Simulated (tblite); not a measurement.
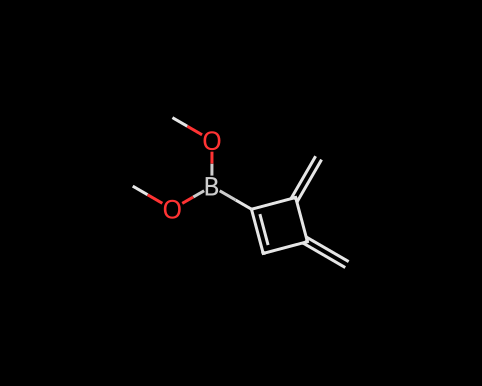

Simulated data, not a measurement (program: tblite).

A structural formula.

Question: Transcribe the drawing into SMILES.

Answer: C=C1C=C(B(OC)OC)C1=C

Question: Give the formula, hydrogens included.

Answer: C8H11BO2.

Question: An optimisation with GFN2-xTB gave a structure of which point group?

Answer: C1. Other conformers may differ.
